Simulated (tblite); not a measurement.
## C3H9NO2Si2: geometry relaxation (part 1 of 4)

The run: geometry relaxation of C3H9NO2Si2. Method and program: GFN2-xTB geometry optimisation, gas phase (tblite 0.8.0).

It belongs to a series of runs on one base structure; here: H on Si replaced by CONH2.

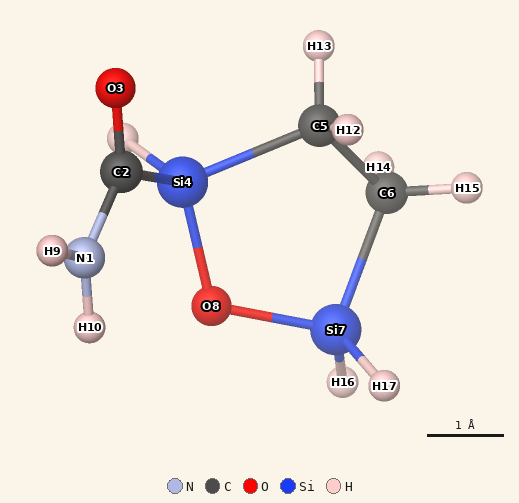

Figure 1. The structure as given in the input (ball-and-stick view, seen at a tilt; atoms are numbered from 1 in the order of the input).

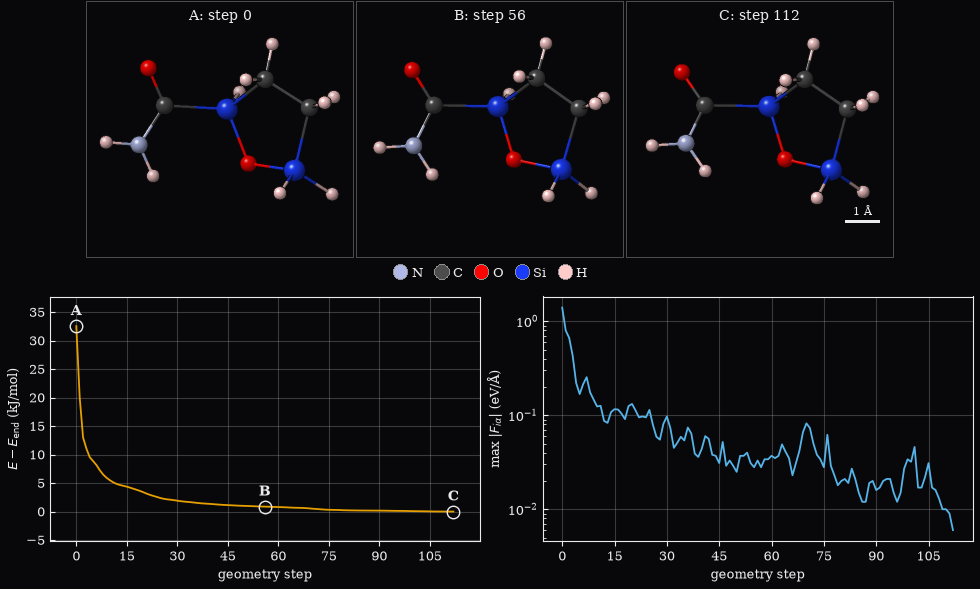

Figure 2. Frames of the relaxation (ball-and-stick view, seen at a tilt) above the curves, on which the letters mark them (steps are counted from 0).

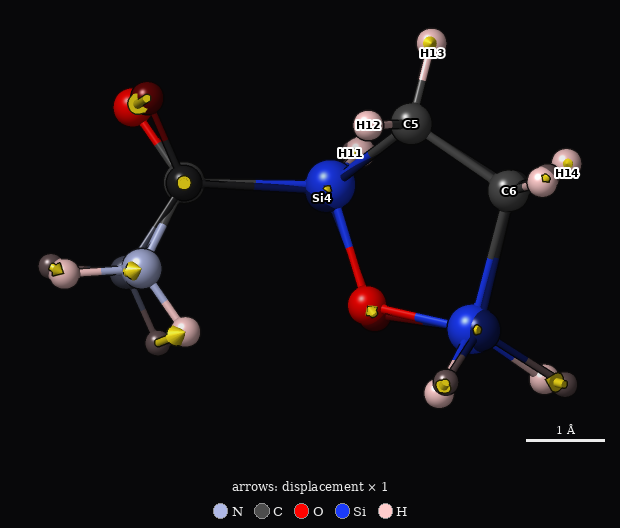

Figure 3. Start (faint) and end (solid) with the displacements as yellow arrows, at true length (ball-and-stick view, seen at a tilt). The two geometries are laid on each other by the best rigid fit. The largest move after the best rigid fit is that of O3, 0.72 Å. By element the largest moves are O 0.72 Å, H 0.66 Å, N 0.31 Å, C 0.20 Å, Si 0.12 Å. Among the contacts that change: Si4–O8 1.729 → 1.646 Å, Si7–O8 1.715 → 1.643 Å, Si4–C5 1.952 → 1.907 Å, Si7–H16 1.497 → 1.456 Å. Among the angles that change: C2–Si4–O8 112.6° → 106.5°, C2–Si4–C5 111.5° → 116.6°, C6–Si7–H17 110.8° → 115.2°. The energy falls by 32.5 kJ/mol in 112 geometry steps. The largest force component goes from 1.4 to 0.006 eV/Å. (Atoms are counted from 1 in the order of the input.)

These pictures come from the run below.

**Input**
```
{"job": {"kind": "relax", "xc": "GFN2-xTB", "basis": "xTB"}, "charge": 0, "multiplicity": 1}
N      2.922200    -0.311300    -1.010900
C      2.099000     0.764000    -0.741100
O      2.273800     1.859200    -1.231800
Si     0.644700     0.553300     0.465800
C     -1.047500     1.072900    -0.356500
C     -2.151300     0.102500     0.146100
Si    -1.321700    -1.608500     0.470300
O      0.286500    -1.106000     0.792300
H      3.687900    -0.179600    -1.652900
H      2.767900    -1.223700    -0.592200
H      0.797600     1.235400     1.780500
H     -0.921400     0.959500    -1.445000
H     -1.289100     2.119500    -0.128000
H     -2.537200     0.463500     1.102700
H     -2.978000     0.032800    -0.559300
H     -1.908000    -2.286100     1.668900
H     -1.332200    -2.435300    -0.752500
```

The first line tells a small driver script what to run in tblite; the rest is the geometry in Å.

Run as:
```bash
OMP_NUM_THREADS=1 python <driver script> task.json out
```

**Log**
```
step      E/eV     max force
  0    -696.49480    1.915
  1    -696.62387    1.097
  2    -696.69704    1.037
  3    -696.71752    0.517
  4    -696.73327    0.308
  5    -696.74018    0.207
  6    -696.74756    0.214
  7    -696.75701    0.273
  8    -696.76482    0.251
  9    -696.77061    0.175
 10    -696.77509    0.149
 11    -696.77889    0.135
 12    -696.78176    0.130
 13    -696.78371    0.107
 14    -696.78516    0.111
 15    -696.78669    0.128
 16    -696.78854    0.118
 17    -696.79055    0.104
 18    -696.79253    0.127
 19    -696.79463    0.147
 20    -696.79705    0.135
 21    -696.79957    0.123
 22    -696.80182    0.110
 23    -696.80369    0.113
 24    -696.80551    0.104
 25    -696.80735    0.116
 26    -696.80880    0.089
 27    -696.80973    0.078
 28    -696.81041    0.063
 29    -696.81121    0.093
 30    -696.81218    0.102
 31    -696.81311    0.073
 32    -696.81379    0.063
 33    -696.81432    0.064
 34    -696.81490    0.063
 35    -696.81559    0.068
 36    -696.81629    0.085
 37    -696.81689    0.073
 38    -696.81733    0.053
 39    -696.81772    0.046
 40    -696.81814    0.045
 41    -696.81863    0.063
 42    -696.81913    0.061
 43    -696.81957    0.044
 44    -696.81993    0.045
 45    -696.82023    0.041
 46    -696.82052    0.065
 47    -696.82085    0.041
 48    -696.82116    0.048
 49    -696.82141    0.035
 50    -696.82162    0.027
 51    -696.82182    0.041
 52    -696.82206    0.040
 53    -696.82232    0.043
 54    -696.82259    0.035
 55    -696.82282    0.039
 56    -696.82298    0.037
 57    -696.82315    0.030
 58    -696.82334    0.039
 59    -696.82356    0.041
 60    -696.82376    0.040
 61    -696.82395    0.036
 62    -696.82416    0.038
 63    -696.82446    0.051
 64    -696.82478    0.043
 65    -696.82502    0.038
 66    -696.82516    0.027
 67    -696.82532    0.034
 68    -696.82560    0.046
 69    -696.82608    0.072
 70    -696.82665    0.091
 71    -696.82714    0.084
 72    -696.82757    0.061
 73    -696.82802    0.042
 74    -696.82845    0.039
 75    -696.82874    0.028
 76    -696.82886    0.067
 77    -696.82898    0.037
 78    -696.82910    0.031
 79    -696.82943    0.023
 80    -696.82957    0.024
 81    -696.82973    0.026
 82    -696.82982    0.024
 83    -696.82992    0.029
 84    -696.83000    0.024
 85    -696.83005    0.020
 86    -696.83008    0.016
 87    -696.83013    0.017
 88    -696.83017    0.022
 89    -696.83021    0.022
 90    -696.83024    0.018
 91    -696.83029    0.019
 92    -696.83037    0.023
 93    -696.83050    0.026
 94    -696.83062    0.022
 95    -696.83069    0.016
 96    -696.83073    0.017
 97    -696.83078    0.020
 98    -696.83088    0.029
 99    -696.83103    0.036
100    -696.83118    0.041
101    -696.83125    0.046
102    -696.83133    0.018
103    -696.83139    0.017
104    -696.83150    0.024
105    -696.83164    0.034
106    -696.83176    0.018
107    -696.83181    0.017
108    -696.83184    0.014
109    -696.83186    0.012
110    -696.83190    0.011
111    -696.83193    0.010
112    -696.83194    0.007
```

**Trajectory as extended XYZ (Å, eV, eV/Å), 48 of the 113 frames kept, from step=0 to step=112**
```
17
Properties=species:S:1:pos:R:3:forces:R:3 step=0 energy=-696.49480
N     2.9222   -0.3113   -1.0109   -0.7640   0.6620   0.3410
C     2.0990    0.7640   -0.7411    0.5970  -1.0690   0.0460
O     2.2738    1.8592   -1.2318    0.2550   0.0000  -0.1670
Si    0.6447    0.5533    0.4658   -1.3960  -1.1530   0.6230
C    -1.0475    1.0729   -0.3565    0.4460  -0.3900   0.2630
C    -2.1513    0.1025    0.1461    0.7900  -0.1650   0.0710
Si   -1.3217   -1.6085    0.4703    0.7810   0.4360   0.4050
O     0.2865   -1.1060    0.7923   -1.1460   1.0360  -0.7060
H     3.6879   -0.1796   -1.6529    0.0300  -0.0640  -0.0070
H     2.7679   -1.2237   -0.5922   -0.0070   0.5300  -0.1900
H     0.7976    1.2354    1.7805    0.1400  -0.2800  -0.4270
H    -0.9214    0.9595   -1.4450   -0.2250   0.1990   0.3080
H    -1.2891    2.1195   -0.1280   -0.0500  -0.3270  -0.2530
H    -2.5372    0.4635    1.1027   -0.0670   0.0780  -0.1870
H    -2.9780    0.0328   -0.5593    0.0160   0.1490   0.0810
H    -1.9080   -2.2861    1.6689    0.4500   0.2760  -0.4790
H    -1.3322   -2.4353   -0.7525    0.1490   0.0810   0.2800
17
Properties=species:S:1:pos:R:3:forces:R:3 step=2 energy=-696.69704
N     2.9095   -0.2977   -1.0067    0.1440  -0.0780  -0.0890
C     2.1075    0.7505   -0.7376   -0.6660  -0.4580   0.6500
O     2.2818    1.8411   -1.2303    0.1620   0.4080  -0.1810
Si    0.5981    0.5147    0.4841    0.3100   0.4170  -0.2610
C    -1.0314    1.0597   -0.3463   -0.0710   0.0140   0.0130
C    -2.1258    0.0957    0.1478   -0.1500  -0.0280   0.0060
Si   -1.2960   -1.5935    0.4831   -0.4060  -0.0930  -0.2100
O     0.2420   -1.0686    0.7658   -0.1220  -0.1570  -0.0340
H     3.6830   -0.1821   -1.6484   -0.0430   0.0230   0.0330
H     2.7662   -1.2026   -0.5987   -0.1030  -0.0030   0.0650
H     0.8033    1.2226    1.7632    0.0670  -0.2520  -0.1720
H    -0.9302    0.9673   -1.4326   -0.0580   0.0550   0.0900
H    -1.2906    2.1043   -0.1385   -0.0020  -0.2250  -0.0930
H    -2.5388    0.4665    1.0939    0.0660   0.0230  -0.1590
H    -2.9728    0.0390   -0.5530    0.3110   0.0770   0.1870
H    -1.8877   -2.2743    1.6492    0.3700   0.1530  -0.1630
H    -1.3249   -2.4307   -0.7385    0.1920   0.1240   0.3190
17
Properties=species:S:1:pos:R:3:forces:R:3 step=5 energy=-696.74018
N     2.9051   -0.2967   -1.0041   -0.0650  -0.0900   0.0740
C     2.0892    0.7433   -0.7209    0.1100  -0.0210  -0.1050
O     2.2848    1.8350   -1.2246   -0.0710   0.0530   0.1120
Si    0.5995    0.5236    0.4739   -0.0470  -0.1010  -0.0690
C    -1.0324    1.0544   -0.3442   -0.0300   0.0150  -0.0530
C    -2.1240    0.0943    0.1500   -0.0160   0.0760   0.0050
Si   -1.3118   -1.5904    0.4733    0.0160   0.1180  -0.0340
O     0.2266   -1.0651    0.7560    0.0270   0.0390  -0.0650
H     3.6789   -0.1788   -1.6458   -0.1130   0.0670   0.0770
H     2.7594   -1.2005   -0.5956   -0.0640  -0.0670   0.0520
H     0.8106    1.2040    1.7509    0.0990  -0.1100   0.0280
H    -0.9358    0.9717   -1.4269   -0.0280  -0.0250  -0.0830
H    -1.2931    2.0914   -0.1451   -0.0690   0.0450   0.0180
H    -2.5361    0.4701    1.0856   -0.0040   0.0700   0.0780
H    -2.9577    0.0455   -0.5455   -0.0420   0.0490  -0.0990
H    -1.8600   -2.2640    1.6390    0.1680  -0.0140   0.1200
H    -1.3102   -2.4255   -0.7197    0.1280  -0.1030  -0.0570
17
Properties=species:S:1:pos:R:3:forces:R:3 step=7 energy=-696.75701
N     2.8961   -0.3030   -0.9960   -0.0040  -0.0690   0.0070
C     2.0859    0.7386   -0.7195   -0.0710  -0.1550   0.0750
O     2.2802    1.8335   -1.2089    0.0690   0.2540  -0.0710
Si    0.5970    0.5217    0.4603   -0.0900  -0.1000   0.0860
C    -1.0361    1.0528   -0.3482    0.0240   0.1530  -0.0720
C    -2.1253    0.1011    0.1518   -0.1170   0.0870  -0.0610
Si   -1.3216   -1.5788    0.4633    0.2020  -0.0720   0.1050
O     0.2194   -1.0603    0.7431    0.0510  -0.0300  -0.0630
H     3.6659   -0.1704   -1.6368   -0.0060  -0.0200   0.0380
H     2.7482   -1.2071   -0.5877   -0.0470  -0.0280   0.0180
H     0.8253    1.1801    1.7450    0.0740  -0.0660   0.0360
H    -0.9425    0.9722   -1.4312   -0.0350  -0.0360  -0.0940
H    -1.3014    2.0873   -0.1479   -0.0400   0.1020   0.0140
H    -2.5346    0.4794    1.0872   -0.0220   0.0630   0.0700
H    -2.9517    0.0549   -0.5498   -0.1440   0.0510  -0.0890
H    -1.8241   -2.2581    1.6438    0.0920  -0.0220   0.1340
H    -1.2875   -2.4318   -0.7121    0.0650  -0.1120  -0.1320
17
Properties=species:S:1:pos:R:3:forces:R:3 step=10 energy=-696.77509
N     2.8830   -0.3131   -0.9864   -0.0380   0.0880  -0.0370
C     2.0767    0.7339   -0.7167   -0.0440   0.0830   0.0330
O     2.2807    1.8391   -1.1909    0.0830  -0.1240  -0.0020
Si    0.5871    0.5167    0.4525   -0.0450   0.0850   0.0470
C    -1.0418    1.0644   -0.3598   -0.0640   0.0010   0.0180
C    -2.1367    0.1144    0.1478    0.0150  -0.0880  -0.0370
Si   -1.3180   -1.5760    0.4586   -0.0040  -0.0840  -0.0200
O     0.2219   -1.0623    0.7234    0.0770  -0.0620  -0.0370
H     3.6528   -0.1652   -1.6227    0.0600  -0.1120   0.0330
H     2.7302   -1.2179   -0.5773   -0.0260   0.0600  -0.0410
H     0.8499    1.1456    1.7437    0.0210  -0.0270   0.0570
H    -0.9537    0.9701   -1.4453   -0.0260   0.0460   0.0300
H    -1.3140    2.0965   -0.1507    0.0290   0.0690  -0.0660
H    -2.5352    0.4959    1.0928   -0.0070  -0.0210  -0.1200
H    -2.9615    0.0717   -0.5623   -0.0730   0.0420   0.0750
H    -1.7730   -2.2534    1.6640    0.0570   0.0190   0.0370
H    -1.2554   -2.4485   -0.7144   -0.0120   0.0240   0.0290
17
Properties=species:S:1:pos:R:3:forces:R:3 step=12 energy=-696.78176
N     2.8755   -0.3122   -0.9854   -0.0270   0.0220  -0.0220
C     2.0699    0.7355   -0.7121    0.0870   0.0790  -0.0560
O     2.2886    1.8372   -1.1872    0.0080  -0.0440   0.0230
Si    0.5783    0.5189    0.4555    0.0290   0.0450  -0.0400
C    -1.0478    1.0706   -0.3629   -0.0530  -0.0650   0.0340
C    -2.1407    0.1132    0.1426    0.0360  -0.0590  -0.0070
Si   -1.3127   -1.5823    0.4579   -0.0590   0.0580  -0.0510
O     0.2290   -1.0673    0.7129    0.0220   0.0270  -0.0440
H     3.6535   -0.1726   -1.6152   -0.0020  -0.0590   0.0570
H     2.7218   -1.2160   -0.5776   -0.0480   0.0020  -0.0080
H     0.8603    1.1320    1.7486   -0.0090  -0.0090   0.0800
H    -0.9599    0.9726   -1.4489   -0.0010   0.0590   0.0510
H    -1.3164    2.1063   -0.1565    0.0120  -0.0200  -0.0610
H    -2.5364    0.5003    1.0866   -0.0010  -0.0650  -0.0830
H    -2.9730    0.0808   -0.5619   -0.0020  -0.0140   0.0790
H    -1.7513   -2.2508    1.6754    0.0420   0.0230   0.0070
H    -1.2457   -2.4540   -0.7154   -0.0320   0.0180   0.0400
17
Properties=species:S:1:pos:R:3:forces:R:3 step=14 energy=-696.78516
N     2.8695   -0.3119   -0.9856    0.0000  -0.0280  -0.0160
C     2.0693    0.7382   -0.7105    0.0550   0.0050  -0.0310
O     2.2943    1.8368   -1.1851    0.0190   0.1080  -0.0190
Si    0.5751    0.5224    0.4550    0.0570   0.0060  -0.0120
C    -1.0530    1.0705   -0.3627    0.0330  -0.0050   0.0030
C    -2.1411    0.1095    0.1392   -0.0100   0.0170  -0.0020
Si   -1.3127   -1.5822    0.4551    0.0220   0.0460   0.0100
O     0.2320   -1.0675    0.7034   -0.0200   0.0560  -0.0500
H     3.6541   -0.1798   -1.6079    0.0030  -0.0220   0.0340
H     2.7138   -1.2142   -0.5781   -0.0700  -0.0500   0.0280
H     0.8655    1.1227    1.7549   -0.0330  -0.0150   0.0350
H    -0.9636    0.9776   -1.4477    0.0160   0.0180  -0.0010
H    -1.3174    2.1091   -0.1636   -0.0240  -0.0400  -0.0080
H    -2.5372    0.4989    1.0788   -0.0140  -0.0560   0.0430
H    -2.9787    0.0849   -0.5570   -0.0140  -0.0560  -0.0020
H    -1.7354   -2.2471    1.6809    0.0240   0.0280  -0.0080
H    -1.2417   -2.4558   -0.7128   -0.0450  -0.0140  -0.0030
17
Properties=species:S:1:pos:R:3:forces:R:3 step=17 energy=-696.79055
N     2.8590   -0.3170   -0.9872   -0.0010   0.0200   0.0010
C     2.0767    0.7482   -0.7142   -0.0510  -0.0050   0.0400
O     2.3075    1.8484   -1.1835    0.0880  -0.0160  -0.0180
Si    0.5801    0.5315    0.4521   -0.0180   0.0300   0.0160
C    -1.0559    1.0702   -0.3625    0.0320   0.0550  -0.0320
C    -2.1436    0.1070    0.1345   -0.0160   0.0400   0.0280
Si   -1.3095   -1.5767    0.4514    0.0590  -0.0500   0.0070
O     0.2359   -1.0598    0.6810    0.0200   0.0060  -0.0250
H     3.6576   -0.1954   -1.5922    0.0270  -0.0290  -0.0050
H     2.6892   -1.2170   -0.5753   -0.0660   0.0480   0.0000
H     0.8672    1.1060    1.7696   -0.0450  -0.0220  -0.0600
H    -0.9656    0.9871   -1.4472    0.0350  -0.0570  -0.0490
H    -1.3236    2.1084   -0.1739   -0.0470   0.0150   0.0770
H    -2.5408    0.4874    1.0755   -0.0030  -0.0020   0.1040
H    -2.9896    0.0811   -0.5511    0.0310  -0.0480  -0.0670
H    -1.7073   -2.2366    1.6884    0.0050   0.0280  -0.0110
H    -1.2442   -2.4608   -0.7089   -0.0490  -0.0140  -0.0070
```

Run time: the GFN2-xTB geometry optimisation behind this (17 atoms in its input) needed 1.5 s of wall time on one thread of Arm Neoverse N1, with a peak memory of 0.18 GiB. The host was shared with other jobs.
